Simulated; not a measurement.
# BH7O2Si: reaction (ligand exchange)

Aim: the minimum-energy path and barrier of the reaction (ligand exchange). The ends are relaxed first, then joined by a nudged elastic band. Meant to form: B1–Si7, H11–H2; to break: B1–H2, H11–Si7. The start is a guess near the saddle point, from which both ends are pulled out.

All numbers below are computed with an electronic-structure code (RKS CAM-B3LYP/def2-SVP).

### 1 The starting structure

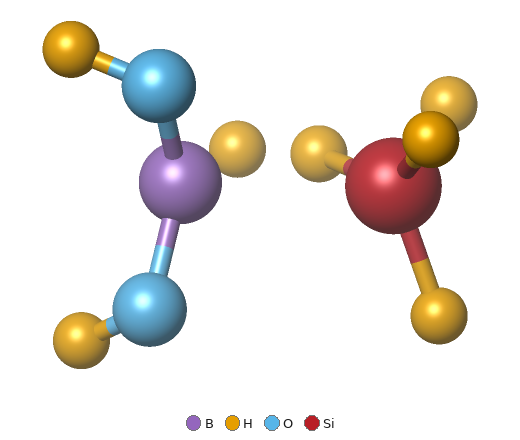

Start, viewed from a chosen angle; boron purple, hydrogen amber, oxygen blue, silicon red.

As a file:

```xyz
11

B     0.0000    0.0000    0.0000
H     0.0000    0.0000    1.5400
O     1.2211    0.0000   -0.7050
H     1.5209   -0.9519   -0.8599
O    -1.2211    0.0000   -0.7050
H    -1.7308   -0.8467   -0.4965
Si    0.1008    2.1328    0.7095
H     0.6771    2.1737    2.0503
H     0.9351    2.9107   -0.2019
H    -1.2441    2.7001    0.7410
H     0.0412    0.8710    1.6809
```

### 2 A restrained relaxation towards end A

Springs on the bonds that form and break draw the guess towards this end; the thresholds are loose.

Input file input.yaml:

```yaml
crystal:
  periodic: [false, false, false]
  atoms:
    - { symbol: B, position_ang: [0.0, 0.0, 0.0] }
    - { symbol: H, position_ang: [0.0, 0.0, 1.54] }
    - { symbol: O, position_ang: [1.2211, 0.0, -0.705] }
    - { symbol: H, position_ang: [1.5209, -0.9519, -0.8599] }
    - { symbol: O, position_ang: [-1.2211, 0.0, -0.705] }
    - { symbol: H, position_ang: [-1.7308, -0.8467, -0.4965] }
    - { symbol: Si, position_ang: [0.1008, 2.1328, 0.7095] }
    - { symbol: H, position_ang: [0.6771, 2.1737, 2.0503] }
    - { symbol: H, position_ang: [0.9351, 2.9107, -0.2019] }
    - { symbol: H, position_ang: [-1.2441, 2.7001, 0.741] }
    - { symbol: H, position_ang: [0.0412, 0.871, 1.6809] }
basis:
  gaussian: { orbitals: def2-SVP }
hamiltonian:
  xc: cam_b3lyp
relax:
  f_tol: 0.15
  max_steps: 25
  restrain:
    - { distance: [0, 6], at: 3.15, k: 30.0 }
    - { distance: [10, 1], at: 1.86, k: 30.0 }
    - { distance: [0, 1], at: 1.19, k: 30.0 }
    - { distance: [10, 6], at: 1.46, k: 30.0 }
```

Launch:

```bash
$ dft run input.yaml --threads 4 --pin off --max-ram 5120MiB --backend cpu --events-out ev --progress --plain --runs-dir out
```

Log, cut to the lines that bear on the results:

```text
Warning: RAYON_NUM_THREADS=4 ignored (pool sized by the plan → 4); use --threads N
[...]
Functional definition: CAM-B3LYP
[...]
1002 factors; integrals over basis functions are off by at most 4.8e-4 eV
342 factors; integrals over basis functions are off by at most 8.8e-7 eV
[...]
mean field -12750.55440193 eV, -468.5742316346 hartree, gradient 4.1e-5 eV, S^2 0.000000; 0 other end points of the search recorded, 0 dependent functions left out
[...]
reference -12750.55452979 eV, -468.5742363337 hartree; 21, 21 occupied and 74, 74 virtual orbitals, 1002 factors
[...]
relax step   8: F+E_penalty+E_count = -12755.84962919 eV  Δ(F+E_penalty+E_count) = -2.858e-1 eV  max|allowed force component| = 1.710e0 eV/Å  E_restraint = 0.01056552 eV  max|allowed force component, restraints' pulls added| = 1.710e0 eV/Å  Δτ_max = 0.1982 Å  (33 SCF iters, accepted)
[...]
relax step   9: F+E_penalty+E_count = -12756.04245093 eV  Δ(F+E_penalty+E_count) = -1.928e-1 eV  max|allowed force component| = 5.950e-1 eV/Å  E_restraint = 0.00899411 eV  max|allowed force component, restraints' pulls added| = 3.303e-1 eV/Å  Δτ_max = 0.2000 Å  (27 SCF iters, accepted)
  distance B 0 - Si 6 = 3.1577 Å
  distance H 10 - H 1 = 1.8795 Å
  distance B 0 - H 1 = 1.1932 Å
  distance H 10 - Si 6 = 1.4723 Å
[...]
1002 factors; integrals over basis functions are off by at most 9.1e-4 eV
```

### 3 More of the same log: pulled along the bonds that form and break, towards end A

Output, continued:

```text
342 factors; integrals over basis functions are off by at most 9.5e-7 eV
mean field -12756.07513555 eV, -468.7771148530 hartree, gradient 7.9e-6 eV, S^2 0.000000; 0 other end points of the search recorded, 0 dependent functions left out
the calculation of the forces begins
reference -12756.07526175 eV, -468.7771194911 hartree; 21, 21 occupied and 74, 74 virtual orbitals, 1002 factors
relax step  10: F+E_penalty+E_count = -12756.07513555 eV  Δ(F+E_penalty+E_count) = -3.268e-2 eV  max|allowed force component| = 5.682e-1 eV/Å  E_restraint = 0.00831941 eV  max|allowed force component, restraints' pulls added| = 2.429e-1 eV/Å  Δτ_max = 0.1376 Å  (28 SCF iters, accepted)
  distance B 0 - Si 6 = 3.1560 Å
  distance H 10 - H 1 = 1.8785 Å
  distance B 0 - H 1 = 1.1972 Å
  distance H 10 - Si 6 = 1.4712 Å
these checks for a lower state are left out or cut short: starts, cluster_reference, orbital_swaps, neighbouring_geometries, increment
1002 factors; integrals over basis functions are off by at most 9.3e-4 eV
342 factors; integrals over basis functions are off by at most 9.3e-7 eV
mean field -12756.09250901 eV, -468.7777533162 hartree, gradient 2.6e-5 eV, S^2 0.000000; 0 other end points of the search recorded, 0 dependent functions left out
the calculation of the forces begins
reference -12756.09263566 eV, -468.7777579702 hartree; 21, 21 occupied and 74, 74 virtual orbitals, 1002 factors
relax step  11: F+E_penalty+E_count = -12756.09250901 eV  Δ(F+E_penalty+E_count) = -1.737e-2 eV  max|allowed force component| = 6.119e-1 eV/Å  E_restraint = 0.01008886 eV  max|allowed force component, restraints' pulls added| = 2.277e-1 eV/Å  Δτ_max = 0.1468 Å  (26 SCF iters, accepted)
  distance B 0 - Si 6 = 3.1592 Å
  distance H 10 - H 1 = 1.8796 Å
  distance B 0 - H 1 = 1.1982 Å
  distance H 10 - Si 6 = 1.4717 Å
these checks for a lower state are left out or cut short: starts, cluster_reference, orbital_swaps, neighbouring_geometries, increment
1002 factors; integrals over basis functions are off by at most 8.9e-4 eV
342 factors; integrals over basis functions are off by at most 9.1e-7 eV
mean field evaluation 96: about -12756.0944 eV, gradient 4.2e-4 eV
mean field -12756.09442922 eV, -468.7778238823 hartree, gradient 1.7e-5 eV, S^2 0.000000; 0 other end points of the search recorded, 0 dependent functions left out
the calculation of the forces begins
reference -12756.09455675 eV, -468.7778285692 hartree; 21, 21 occupied and 74, 74 virtual orbitals, 1002 factors
relax step  12: F+E_penalty+E_count = -12756.09442922 eV  Δ(F+E_penalty+E_count) = -1.920e-3 eV  max|allowed force component| = 5.567e-1 eV/Å  E_restraint = 0.01405743 eV  max|allowed force component, restraints' pulls added| = 4.169e-1 eV/Å  Δτ_max = 0.1719 Å  (29 SCF iters, rejected (line search))
  distance B 0 - Si 6 = 3.1608 Å
  distance H 10 - H 1 = 1.8830 Å
  distance B 0 - H 1 = 1.1980 Å
  distance H 10 - Si 6 = 1.4751 Å
these checks for a lower state are left out or cut short: starts, cluster_reference, orbital_swaps, neighbouring_geometries, increment
1002 factors; integrals over basis functions are off by at most 9.1e-4 eV
342 factors; integrals over basis functions are off by at most 9.2e-7 eV
mean field -12756.09891673 eV, -468.7779887955 hartree, gradient 2.0e-5 eV, S^2 0.000000; 0 other end points of the search recorded, 0 dependent functions left out
the calculation of the forces begins
reference -12756.09904352 eV, -468.7779934548 hartree; 21, 21 occupied and 74, 74 virtual orbitals, 1002 factors
relax step  13: F+E_penalty+E_count = -12756.09891673 eV  Δ(F+E_penalty+E_count) = -6.408e-3 eV  max|allowed force component| = 5.870e-1 eV/Å  E_restraint = 0.00786813 eV  max|allowed force component, restraints' pulls added| = 1.148e-1 eV/Å  Δτ_max = 0.0841 Å  (28 SCF iters, accepted)
  distance B 0 - Si 6 = 3.1587 Å
  distance H 10 - H 1 = 1.8765 Å
  distance B 0 - H 1 = 1.1973 Å
  distance H 10 - Si 6 = 1.4710 Å
these checks for a lower state are left out or cut short: starts, cluster_reference, orbital_swaps, neighbouring_geometries, increment
1002 factors; integrals over basis functions are off by at most 9.0e-4 eV
342 factors; integrals over basis functions are off by at most 9.1e-7 eV
mean field -12756.10624490 eV, -468.7782581006 hartree, gradient 2.1e-5 eV, S^2 0.000000; 0 other end points of the search recorded, 0 dependent functions left out
the calculation of the forces begins
reference -12756.10637212 eV, -468.7782627760 hartree; 21, 21 occupied and 74, 74 virtual orbitals, 1002 factors
relax step  14: F+E_penalty+E_count = -12756.10624490 eV  Δ(F+E_penalty+E_count) = -7.328e-3 eV  max|allowed force component| = 5.563e-1 eV/Å  E_restraint = 0.00957339 eV  max|allowed force component, restraints' pulls added| = 1.454e-1 eV/Å  Δτ_max = 0.0975 Å  (28 SCF iters, accepted)
  distance B 0 - Si 6 = 3.1584 Å
  distance H 10 - H 1 = 1.8789 Å
  distance B 0 - H 1 = 1.1968 Å
  distance H 10 - Si 6 = 1.4728 Å
these checks for a lower state are left out or cut short: starts, cluster_reference, orbital_swaps, neighbouring_geometries, increment
1002 factors; integrals over basis functions are off by at most 9.1e-4 eV
342 factors; integrals over basis functions are off by at most 8.8e-7 eV
mean field -12756.11202380 eV, -468.7784704713 hartree, gradient 8.8e-6 eV, S^2 0.000000; 0 other end points of the search recorded, 0 dependent functions left out
the calculation of the forces begins
reference -12756.11215139 eV, -468.7784751604 hartree; 21, 21 occupied and 74, 74 virtual orbitals, 1002 factors
relax step  15: F+E_penalty+E_count = -12756.11202380 eV  Δ(F+E_penalty+E_count) = -5.779e-3 eV  max|allowed force component| = 6.086e-1 eV/Å  E_restraint = 0.01074395 eV  max|allowed force component, restraints' pulls added| = 2.458e-1 eV/Å  Δτ_max = 0.1462 Å  (28 SCF iters, accepted)
  distance B 0 - Si 6 = 3.1588 Å
  distance H 10 - H 1 = 1.8790 Å
  distance B 0 - H 1 = 1.1969 Å
  distance H 10 - Si 6 = 1.4752 Å
these checks for a lower state are left out or cut short: starts, cluster_reference, orbital_swaps, neighbouring_geometries, increment
1002 factors; integrals over basis functions are off by at most 9.2e-4 eV
342 factors; integrals over basis functions are off by at most 8.6e-7 eV
mean field -12756.11474972 eV, -468.7785706469 hartree, gradient 2.1e-5 eV, S^2 0.000000; 0 other end points of the search recorded, 0 dependent functions left out
the calculation of the forces begins
reference -12756.11487724 eV, -468.7785753333 hartree; 21, 21 occupied and 74, 74 virtual orbitals, 1002 factors
relax step  16: F+E_penalty+E_count = -12756.11474972 eV  Δ(F+E_penalty+E_count) = -2.726e-3 eV  max|allowed force component| = 5.865e-1 eV/Å  E_restraint = 0.00855131 eV  max|allowed force component, restraints' pulls added| = 1.114e-1 eV/Å  Δτ_max = 0.0390 Å  (29 SCF iters, accepted)
  distance B 0 - Si 6 = 3.1588 Å
  distance H 10 - H 1 = 1.8772 Å
  distance B 0 - H 1 = 1.1971 Å
  distance H 10 - Si 6 = 1.4720 Å
1002 factors; integrals over basis functions are off by at most 9.2e-4 eV
342 factors; integrals over basis functions are off by at most 8.6e-7 eV
mean field evaluation 128: about -12756.1147 eV, gradient 2.1e-5 eV
mean field -12756.11474972 eV, -468.7785706469 hartree, gradient 2.1e-5 eV, S^2 0.000000; 1 other end points of the search recorded, 0 dependent functions left out
the calculation of the forces begins
reference -12756.11487724 eV, -468.7785753333 hartree; 21, 21 occupied and 74, 74 virtual orbitals, 1002 factors
Total energy: -12756.11487724 eV, -468.7785753333 hartree
Atom 0 at     0.048905    -0.490888    -0.226911 Å, force     0.013432    -0.290463    -0.371253 eV/Å
Atom 1 at     0.067210    -0.793369     0.931200 Å, force    -0.016028    -0.523627     0.030198 eV/Å
Atom 2 at     1.130231    -0.649022    -1.029544 Å, force    -0.043807     0.027914     0.079697 eV/Å
Atom 3 at     1.892124    -1.028479    -0.578675 Å, force    -0.083119     0.023928    -0.021896 eV/Å
Atom 4 at    -1.063426     0.037570    -0.797254 Å, force    -0.023832     0.027690     0.020424 eV/Å
Atom 5 at    -1.823720     0.093406    -0.207580 Å, force     0.111450    -0.014940    -0.037645 eV/Å
Atom 6 at     0.013374     2.360556     1.131831 Å, force    -0.068959     0.586504     0.067143 eV/Å
Atom 7 at     0.566661     3.303470     2.149416 Å, force    -0.039266    -0.044895    -0.051798 eV/Å
Atom 8 at     0.703181     2.573189    -0.165802 Å, force    -0.002882     0.008457     0.006338 eV/Å
Atom 9 at    -1.449114     2.615393     0.982812 Å, force     0.056341    -0.008505    -0.000207 eV/Å
Atom 10 at     0.214775     0.967873     1.563906 Å, force     0.096671     0.207938     0.278999 eV/Å
Dipole moment:     0.030359    -0.184617     0.407823 e Å
```

It took 21 s on 4 threads of Arm Neoverse V1, shared host; peak memory 0.22 GiB.

Relaxation path:

| step | energy from step 1 (eV) | largest force component (eV/Å) |
| --- | --- | --- |
| 1 | 0.0000 | 4.4496 |
| 2 | -0.6985 | 2.8754 |
| 3 | -1.4842 | 2.5622 |
| 4 | -2.4309 | 2.8498 |
| 5 | -3.6127 | 2.0690 |
| 6 | -4.5036 | 1.3497 |
| 7 | -5.0094 | 0.8251 |
| 8 | -5.2952 | 1.7105 |
| 9 | -5.4880 | 0.5950 |
| 10 | -5.5207 | 0.5682 |
| 11 | -5.5381 | 0.6119 |
| 12x | -5.5400 | 0.5567 |
| 13 | -5.5445 | 0.5870 |
| 14 | -5.5518 | 0.5563 |
| 15 | -5.5576 | 0.6086 |
| 16 | -5.5603 | 0.5865 |

Step 1 is the start. 1 step was tried and not accepted (12; marked x where the table lists them). Energies and forces in the table leave out the springs, which the log lists apart; the run stops on the force with the springs' pull added.

After: Bond lengths: B1–H2 1.197 Å, B1–O3 1.356 Å, O3–H4 0.963 Å, B1–O5 1.357 Å, O5–H6 0.964 Å, Si7–H8 1.494 Å, Si7–H9 1.485 Å, Si7–H10 1.492 Å, Si7–H11 1.472 Å. Angles: H2–B1–O3 122.1°, H2–B1–O5 121.2°, O3–B1–O5 116.8°, B1–O3–H4 113.6°, B1–O5–H6 114.3°, H8–Si7–H9 109.4°, H8–Si7–H10 108.9°, H8–Si7–H11 110.3°, H9–Si7–H10 110.1°, H9–Si7–H11 109.2°, H10–Si7–H11 109.0°.

Pairs that crossed the distance rule for bonds on the way: came closer B1–H2; moved apart B1–Si7, H2–H11.

### 4 End point A

It starts where the restrained run ended.

Input file input.yaml:

```yaml
crystal:
  periodic: [false, false, false]
  atoms:
    - { symbol: B, position_ang: [0.048905, -0.490888, -0.226911] }
    - { symbol: H, position_ang: [0.06721, -0.793369, 0.9312] }
    - { symbol: O, position_ang: [1.130231, -0.649022, -1.029544] }
    - { symbol: H, position_ang: [1.892124, -1.028479, -0.578675] }
    - { symbol: O, position_ang: [-1.063426, 0.03757, -0.797254] }
    - { symbol: H, position_ang: [-1.82372, 0.093406, -0.20758] }
    - { symbol: Si, position_ang: [0.013374, 2.360556, 1.131831] }
    - { symbol: H, position_ang: [0.566661, 3.30347, 2.149416] }
    - { symbol: H, position_ang: [0.703181, 2.573189, -0.165802] }
    - { symbol: H, position_ang: [-1.449114, 2.615393, 0.982812] }
    - { symbol: H, position_ang: [0.214775, 0.967873, 1.563906] }
basis:
  gaussian: { orbitals: def2-SVP }
hamiltonian:
  xc: cam_b3lyp
relax:
  f_tol: 0.03
  max_steps: 50
```

Launch:

```bash
$ dft run input.yaml --threads 4 --pin off --max-ram 5120MiB --backend cpu --events-out ev --progress --plain --runs-dir out
```

Log, cut to the lines that bear on the results:

```text
Warning: RAYON_NUM_THREADS=4 ignored (pool sized by the plan → 4); use --threads N
[...]
[... 1 set-up line as earlier in the session ...]
[...]
1004 factors; integrals over basis functions are off by at most 4.5e-4 eV
343 factors; integrals over basis functions are off by at most 8.5e-7 eV
[...]
mean field -12756.11472876 eV, -468.7785698770 hartree, gradient 2.5e-5 eV, S^2 0.000000; 0 other end points of the search recorded, 0 dependent functions left out
[...]
relax step  10: F+E_penalty+E_count = -12756.38727572 eV  Δ(F+E_penalty+E_count) = -3.858e-3 eV  max|allowed force component| = 2.728e-2 eV/Å  Δτ_max = 0.0881 Å  (28 SCF iters, accepted)
[...]
relax step  13: F+E_penalty+E_count = -12756.39350375 eV  Δ(F+E_penalty+E_count) = -2.010e-3 eV  max|allowed force component| = 1.256e-1 eV/Å  Δτ_max = 0.0866 Å  (28 SCF iters, accepted)
[...]
relax step  14: F+E_penalty+E_count = -12756.39320459 eV  Δ(F+E_penalty+E_count) = +2.992e-4 eV  max|allowed force component| = 3.946e-1 eV/Å  Δτ_max = 0.1951 Å  (29 SCF iters, rejected (line search))
```

(Continued in part 2 of 4.)
